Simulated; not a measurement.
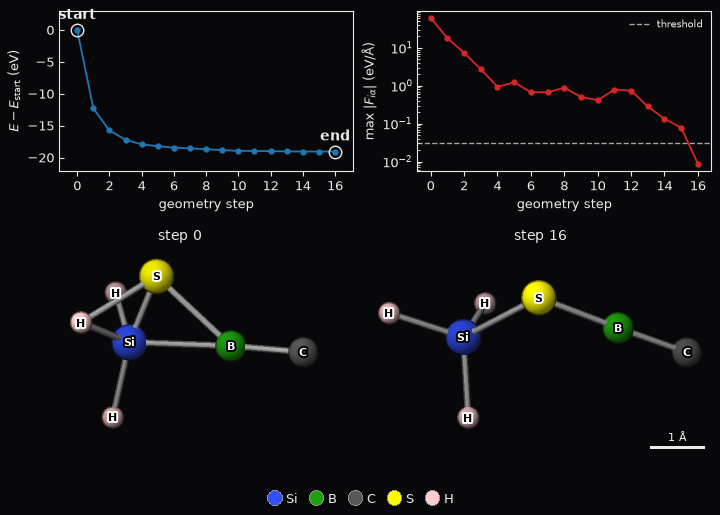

First and last geometry of a relaxation of CH$_{3}$BSSi, with the history of the run. Style: ball-and-stick. Shown at a tilt.



All numbers below come from an electronic-structure code, RKS PBE-D4/def2-SVP.

Input
```yaml
crystal:
  periodic: [false, false, false]
  atoms:
    - {symbol: Si, position_ang: [0.031365, -0.892181, 0.862840]}
    - {symbol: B, position_ang: [0.003939, 0.567228, -0.434565]}
    - {symbol: C, position_ang: [-0.033937, 1.563128, -1.409391]}
    - {symbol: S, position_ang: [0.392383, 0.364021, 1.403890]}
    - {symbol: H, position_ang: [-0.973649, -0.723028, 1.944734]}
    - {symbol: H, position_ang: [1.369681, -1.092550, 1.477563]}
    - {symbol: H, position_ang: [-0.318818, -2.098430, 0.059883]}
basis:
  gaussian: {orbitals: def2-SVP}
hamiltonian: {xc: pbe, dispersion: d4}
relax: {f_tol: 0.03, max_steps: 250}
```

Launched with:
```bash
dft run in.yaml --threads 2 --pin off --events-out ev --progress --plain --max-ram 4352MiB
```

### Did the run converge, and what did it change?

It converged. H6 moves most after the best rigid fit: 1.24 Å. By element the largest moves are H 1.24 Å, S 1.18 Å, C 0.78 Å, B 0.67 Å, Si 0.50 Å. Among the contacts that change: S4–H6 1.756 → 3.022 Å, S4–H5 1.828 → 3.040 Å, Si1–B2 1.953 → 3.000 Å, Si1–S4 1.415 → 2.229 Å. Bonds break, among them: Si1–B2 (1.95 → 3.00 Å). Among the angles between lasting bonds that change: S4–Si1–H7 169.9° → 107.8°, C3–B2–S4 139.7° → 178.3°, S4–Si1–H6 74.4° → 106.5°. Over 16 geometry steps the energy falls by 19.052 eV. Largest force component: 62 eV/Å at the start, 0.0088 eV/Å at the end.

Timing: the run behind this (7 atoms in its input) took 16 s of wall time on 2 threads of Intel Xeon 6975P-C. The host was shared with other jobs. The program was a development build.
